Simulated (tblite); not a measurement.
# Frequency calculation, with input and output: BSi₃H₆O₃

The run: frequency calculation of BSi₃H₆O₃, multiplicity 2, SMILES B[Si]1O[SiH2]O[SiH2]O1. Method and program: GFN2-xTB harmonic vibrations, gas phase (tblite 0.8.0).

It belongs to a series of runs on one base structure; here: H removed from Si.

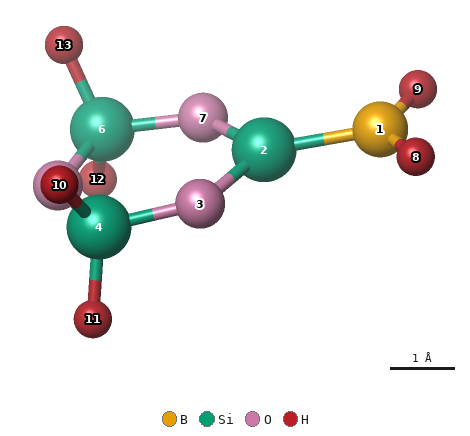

Figure 1. The structure as given in the input (ball-and-stick view, seen at a tilt; atoms are numbered from 1 in the order of the input). Bond lengths as drawn: B–H 1.17 Å, B–Si 1.86 Å, H–Si 1.45 Å and O–Si 1.63 to 1.64 Å.

### The input
```
{"job": {"kind": "ir", "xc": "GFN2-xTB", "basis": "xTB"}, "charge": 0, "multiplicity": 2}
B      2.969607    -0.779254     0.003633
Si     1.167678    -0.306572    -0.001403
O     -0.129274    -1.294631     0.166052
Si    -1.739654    -1.055836     0.191111
O     -2.031151     0.533310    -0.001926
Si    -0.995994     1.773640    -0.197774
O      0.524383     1.191366    -0.172936
H      3.281533    -1.899253     0.134936
H      3.792507     0.042985    -0.123811
H     -2.197991    -1.414387     1.523009
H     -2.284810    -1.732032    -0.973913
H     -1.220596     2.309171    -1.530550
H     -1.140627     2.631980     0.965845
```

The first line tells a small driver script what to run in tblite; the rest is the geometry in Å.

Machine: 1 CPU thread, shared host.

Command:
```bash
OMP_NUM_THREADS=1 python <driver script> task.json out
```

### The program's output
```
mode    cm-1     km/mol
  1      53.7      0.68
  2     105.2      4.48
  3     111.3      6.86
  4     114.1      0.03
  5     222.2     26.82
  6     258.1     29.43
  7     271.3     23.74
  8     273.5      0.00
  9     405.1      0.27
 10     572.7      0.03
 11     580.3     21.00
 12     582.6      0.44
 13     584.4      8.86
 14     604.4      7.00
 15     605.3    262.10
 16     636.8     16.39
 17     655.9     89.47
 18     686.7     50.01
 19     758.5    157.67
 20     772.6    340.98
 21     779.0    327.42
 22     805.6    157.11
 23     903.8    141.40
 24     905.0     74.60
 25    1031.7    628.76
 26    1052.6    902.96
 27    1187.0      0.00
 28    2331.3     10.31
 29    2339.2    776.11
 30    2351.2    237.68
 31    2355.2     91.13
 32    2622.6    123.01
 33    2656.0    116.74
```

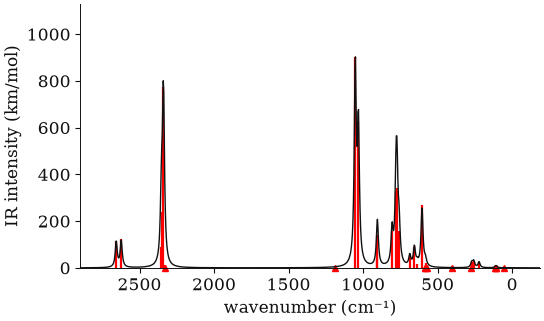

Figure 2. Harmonic infrared spectrum, unscaled: sticks (degenerate modes added up, dark ones marked on the axis) with a Lorentzian envelope of 16 cm⁻¹ full width, scaled to the tallest stick. 33 modes from 54 to 2656 cm⁻¹, none imaginary. The strongest line is at 1053 cm⁻¹ (903 km/mol).

### Key numbers

```csv
quantity,value
outcome,converged
total energy,−597.7853 eV
zero-point energy,43.1380 kcal/mol
peak memory,0.18 GiB
```

The GFN2-xTB harmonic vibrations run behind this (13 atoms in its input) took 0.41 s of wall time on one thread of Arm Neoverse V2. The machine was shared, so the time is rough.
